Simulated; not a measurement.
# Density of states of MXene Mo₃C₂O₂

MXene Mo₃C₂O₂, a = 3.039 Å in the plane. Computed with PBEsol (a plane-wave cutoff of 420 eV and 18 × 18 × 1 k-points). The curves are smoothed (Gaussian, σ = 0.1 eV). Zero is the Fermi level.

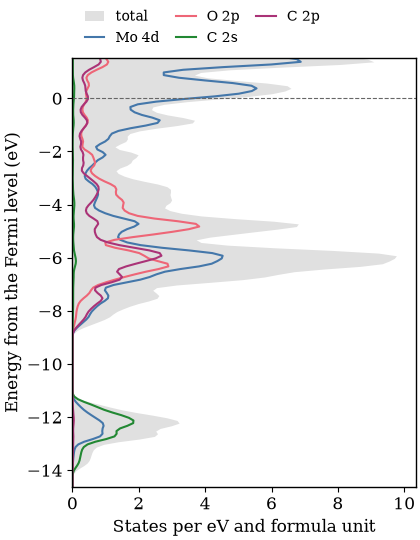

At the Fermi level lie 4.6 states per eV and formula unit, mostly Mo 4d (78 %). From the Fermi level filled states run without a break down to −8.7 eV; the lowest 1 eV of this range is a mix of Mo 4d (44 %) and C 2p (36 %).

Cost of the run (SCF, states at listed k-points, fields at the nuclei and DOS, PBEsol, spin-polarised, Mo3C2O2, 7 atoms, k-mesh 18×18×1, cutoff 420 eV): 11 s of wall time on 8 threads of Arm Neoverse V2, shared host.
